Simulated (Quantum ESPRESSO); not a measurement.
# Collinear magnetic orders of FeSb2 with Quantum ESPRESSO

Wanted: the moments of FeSb2 and the energy of each order that was tried.

Method: PBEsol; plane waves with GBRV 1.5 PBEsol potentials, no spin-orbit coupling, in Quantum ESPRESSO 7.5.

## (1) Starting point

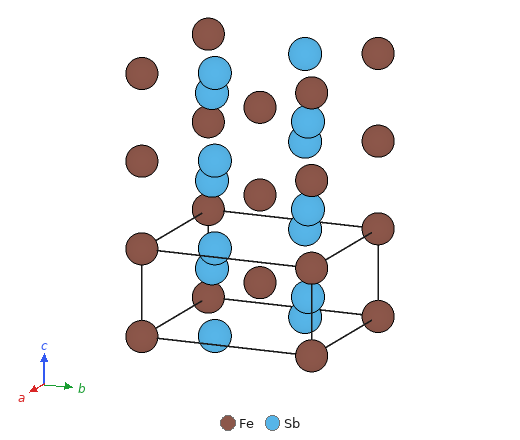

The cell as given, slightly off an axis (iron brown, antimony blue). 1×1×3 cells are drawn. Some periodic images of atoms are drawn too.

The cell comes from the Crystallography Open Database.

## (2) Start 1: ferro ++

The signs are those of the starting moments on the seeded atoms, the atoms that are given a moment.

Input file pw.in:

```
&CONTROL
  calculation = 'scf'
  prefix = 'pwscf'
  outdir = './tmp'
  pseudo_dir = './pseudo'
  disk_io = 'nowf'
/
&SYSTEM
  ibrav = 0
  celldm(1) = 8
  nat = 6
  ntyp = 2
  ecutwfc = 40
  ecutrho = 280
  nbnd = 61
  occupations = 'smearing'
  smearing = 'fd'
  degauss = 0.00734986
  nspin = 2
  starting_magnetization(1) = 0.175
  starting_magnetization(2) = 0
/
&ELECTRONS
  conv_thr = 1.2d-08
  electron_maxstep = 150
  mixing_beta = 0.3
/
ATOMIC_SPECIES
Fe     55.8450 fe_pbesol_v1.5.uspp.F.UPF
Sb    121.7600 sb_pbesol_v1.4.uspp.F.UPF
CELL_PARAMETERS alat
   1.3754844029620    0.0000000000000    0.0000000000000
   0.0000000000000    1.5408354388667    0.0000000000000
   0.0000000000000    0.0000000000000    0.7544731552568
ATOMIC_POSITIONS crystal
Fe      0.0000000000    0.0000000000    0.0000000000
Fe      0.5000000000    0.5000000000    0.5000000000
Sb      0.1882000000    0.6437000000    0.0000000000
Sb      0.8118000000    0.3563000000    0.0000000000
Sb      0.6882000000    0.8563000000    0.5000000000
Sb      0.3118000000    0.1437000000    0.5000000000
K_POINTS automatic
6 6 10 0 0 0
```

Command:

```sh
> OMP_NUM_THREADS=1 mpirun -n 4 pw.x -nk 4 -in pw.in > pw.out
```

The log of the run:

```text
Program PWSCF v.7.5 starts

     Message from routine setup:
     using ibrav=0 with symmetry is DISCOURAGED, use correct ibrav instead

     K-points division:     npool     =       4
     Subspace diagonalization in iterative solution of the eigenvalue problem:

     G-vector sticks info
     --------------------
     sticks:   dense  smooth     PW     G-vecs:    dense   smooth      PW
     Sum        3011    1725    523                64755    28005    4711

     Using Slab Decomposition

     bravais-lattice index     =            0
     lattice parameter (alat)  =       8.0000  a.u.
     unit-cell volume          =     818.7017 (a.u.)^3
     number of atoms/cell      =            6
     number of atomic types    =            2
     number of electrons       =        92.00
     number of Kohn-Sham states=           61
     kinetic-energy cutoff     =      40.0000  Ry
     charge density cutoff     =     280.0000  Ry
     scf convergence threshold =      1.2E-08
     mixing beta               =       0.3000
     number of iterations used =            8  plain     mixing
     Exchange-correlation= SLA  PW   PSX  PSC
                           (   1   4  10   8   0   0   0)

     celldm(1)=   8.000000  celldm(2)=   0.000000  celldm(3)=   0.000000
     celldm(4)=   0.000000  celldm(5)=   0.000000  celldm(6)=   0.000000

     crystal axes: (cart. coord. in units of alat)
               a(1) = (   1.375484   0.000000   0.000000 )
               a(2) = (   0.000000   1.540835   0.000000 )
               a(3) = (   0.000000   0.000000   0.754473 )

     reciprocal axes: (cart. coord. in units 2 pi/alat)
               b(1) = (  0.727017  0.000000  0.000000 )
               b(2) = (  0.000000  0.648999  0.000000 )
               b(3) = (  0.000000  0.000000  1.325428 )

     PseudoPot. # 1 for Fe read from file:
     fe_pbesol_v1.5.uspp.F.UPF
     Pseudo is Ultrasoft + core correction, Zval = 16.0
     Generated by new atomic code, or converted to UPF format
     Using radial grid of  861 points,  6 beta functions with:
                l(1) =   0
                l(2) =   0
                l(3) =   1
                l(4) =   1
                l(5) =   2
                l(6) =   2
     Q(r) pseudized with  8 coefficients,  rinner =    1.000   1.000   1.000
                                                       1.000   1.000

     PseudoPot. # 2 for Sb read from file:
     sb_pbesol_v1.4.uspp.F.UPF
     Pseudo is Ultrasoft + core correction, Zval = 15.0
     Generated by new atomic code, or converted to UPF format
     Using radial grid of  891 points,  6 beta functions with:
                l(1) =   0
                l(2) =   0
                l(3) =   1
                l(4) =   1
                l(5) =   2
                l(6) =   2
     Q(r) pseudized with  8 coefficients,  rinner =    1.350   1.350   1.350
                                                       1.350   1.350

     atomic species   valence    mass     pseudopotential
     Fe               16.00    55.84500     Fe( 1.00)
     Sb               15.00   121.76000     Sb( 1.00)

     Starting magnetic structure
     atomic species   magnetization
     Fe              0.175
     Sb              0.000

      8 Sym. Ops., with inversion, found ( 4 have fractional translation)

   Cartesian axes

     site n.     atom                  positions (alat units)
         1        Fe     tau(   1) = (   0.0000000   0.0000000   0.0000000  )
         2        Fe     tau(   2) = (   0.6877422   0.7704177   0.3772366  )
         3        Sb     tau(   3) = (   0.2588662   0.9918358   0.0000000  )
         4        Sb     tau(   4) = (   1.1166182   0.5489997   0.0000000  )
         5        Sb     tau(   5) = (   0.9466084   1.3194174   0.3772366  )
         6        Sb     tau(   6) = (   0.4288760   0.2214181   0.3772366  )

     number of k points=    96  Fermi-Dirac smearing, width (Ry)=  0.0073
                       cart. coord. in units 2pi/alat
        k(    1) = (   0.0000000   0.0000000   0.0000000), wk =   0.0027778
        k(    2) = (   0.0000000   0.0000000   0.1325428), wk =   0.0055556
        k(    3) = (   0.0000000   0.0000000   0.2650856), wk =   0.0055556
        k(    4) = (   0.0000000   0.0000000   0.3976285), wk =   0.0055556
        k(    5) = (   0.0000000   0.0000000   0.5301713), wk =   0.0055556
        [... 91 further k-points ...]

     Dense  grid:    64755 G-vectors     FFT dimensions: (  60,  72,  36)

     Smooth grid:    28005 G-vectors     FFT dimensions: (  48,  50,  30)

     Check: negative core charge=   -0.000018
     Generating pointlists ...
     new r_m :   0.2504 (alat units)  2.0030 (a.u.) for type    1
     new r_m :   0.2504 (alat units)  2.0030 (a.u.) for type    2

     Initial potential from superposition of free atoms

     starting charge      85.9999, renormalised to      92.0000
     Starting wfcs are   62 randomized atomic wfcs

     Self-consistent Calculation

     iteration #  1     ecut=    40.00 Ry     beta= 0.30
     Davidson diagonalization with overlap
     ethr =  1.00E-02,  avg # of iterations =  6.3

     total energy              =   -1236.17276504 Ry
     estimated scf accuracy    <      12.54069284 Ry

     total magnetization       =     2.41 Bohr mag/cell
     absolute magnetization    =     3.91 Bohr mag/cell

     iteration #  2     ecut=    40.00 Ry     beta= 0.30
     Davidson diagonalization with overlap
     ethr =  1.00E-02,  avg # of iterations =  3.0

     total energy              =   -1237.17440775 Ry
     estimated scf accuracy    <      21.67640949 Ry

     total magnetization       =     0.34 Bohr mag/cell
     absolute magnetization    =     0.49 Bohr mag/cell

     iteration #  3     ecut=    40.00 Ry     beta= 0.30
     Davidson diagonalization with overlap
     ethr =  1.00E-02,  avg # of iterations =  2.0

     total energy              =   -1238.68342007 Ry
     estimated scf accuracy    <       0.84510480 Ry

     total magnetization       =     2.26 Bohr mag/cell
     absolute magnetization    =     3.78 Bohr mag/cell

     [... further iterations left out ...]

     iteration # 17     ecut=    40.00 Ry     beta= 0.30
     Davidson diagonalization with overlap
     ethr =  4.20E-10,  avg # of iterations =  4.0

     total energy              =   -1238.82579242 Ry
     estimated scf accuracy    <       0.00000014 Ry

     total magnetization       =     1.21 Bohr mag/cell
     absolute magnetization    =     1.86 Bohr mag/cell

     iteration # 18     ecut=    40.00 Ry     beta= 0.30
     Davidson diagonalization with overlap
     ethr =  1.53E-10,  avg # of iterations =  4.0

     total energy              =   -1238.82579412 Ry
     estimated scf accuracy    <       0.00000007 Ry

     total magnetization       =     1.20 Bohr mag/cell
     absolute magnetization    =     1.84 Bohr mag/cell

     iteration # 19     ecut=    40.00 Ry     beta= 0.30
     Davidson diagonalization with overlap
     ethr =  7.81E-11,  avg # of iterations =  3.6

     total energy              =   -1238.82579269 Ry
     estimated scf accuracy    <       0.00000004 Ry

     total magnetization       =     1.19 Bohr mag/cell
     absolute magnetization    =     1.83 Bohr mag/cell

     iteration # 20     ecut=    40.00 Ry     beta= 0.30
     Davidson diagonalization with overlap
     ethr =  4.33E-11,  avg # of iterations =  4.2

     Magnetic moment per site  (integrated on atomic sphere of radius R)
     atom   1 (R=0.250)  charge= 14.6952  magn=  0.7350
     atom   2 (R=0.250)  charge= 14.6952  magn=  0.7350
     atom   3 (R=0.250)  charge= 11.8809  magn= -0.0298
     atom   4 (R=0.250)  charge= 11.8809  magn= -0.0298
     atom   5 (R=0.250)  charge= 11.8809  magn= -0.0298
     atom   6 (R=0.250)  charge= 11.8809  magn= -0.0298

     End of self-consistent calculation

     Number of k-points >= 100: set verbosity='high' to print the bands.

     the Fermi energy is    13.5122 ev

!    total energy              =   -1238.82579489 Ry
     estimated scf accuracy    <          3.2E-09 Ry
     smearing contrib. (-TS)   =      -0.01224596 Ry
     internal energy E=F+TS    =   -1238.81354893 Ry

     The total energy is F=E-TS. E is the sum of the following terms:
     one-electron contribution =    -593.12384426 Ry
     hartree contribution      =     352.48327199 Ry
     xc contribution           =    -232.45019522 Ry
     ewald contribution        =    -765.72278144 Ry

     total magnetization       =     1.18 Bohr mag/cell
     absolute magnetization    =     1.81 Bohr mag/cell

     convergence has been achieved in  20 iterations

=------------------------------------------------------------------------------=
   JOB DONE.
=------------------------------------------------------------------------------=
```

The job ended after 8 min (4 MPI ranks of Intel Xeon at 2.70GHz, shared host; peak memory 1.2 GiB).

Spin moment in the atom's sphere by atom:

| atom | spin moment in the atom's sphere (μB) |
| --- | --- |
| Fe1 | 0.735 |
| Fe2 | 0.735 |
| Sb3 | -0.030 |
| Sb4 | -0.030 |
| Sb5 | -0.030 |
| Sb6 | -0.030 |

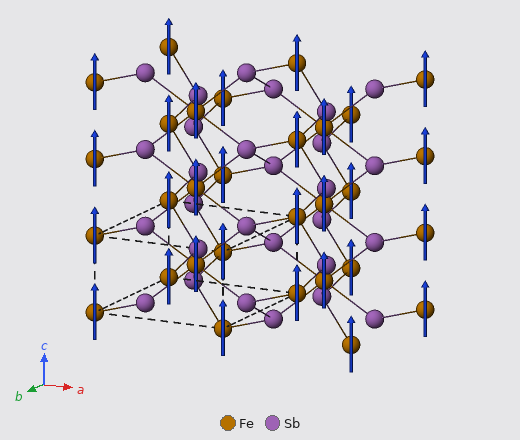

Spin moment in the atom's sphere as arrows, the longest 0.735 μB. Up and down stand for the sign. Arrows give size and sign along the axis of quantisation, drawn up and down the page. 2×1×3 cells are drawn. Some periodic images of atoms are drawn too.

Numbers from this step:

```
smearing term TS       : 0.1666 eV
magnetization          : 1.178 μB
absolute magnetization : 1.813 μB
final state            : ferromagnetic
```

(Part 1 of 2 ends here.)

[Logs and program files are shortened in this print: banners, set-up blocks, solver, clock and traceback lines can be left out without a mark of their own.]

[Logs are printed without paths, hosts, clocks, repeated set-up lines and the standing remarks that a program may print on its own settings, such as how far it seeks lower states.]

[Hosts, paths, dates, database ids (printed as entryN), source tags and the programs' standing remarks are cut or masked in the printed files.]

[Where a cell is said to come from a database of computed structures, the database is the Materials Project.]
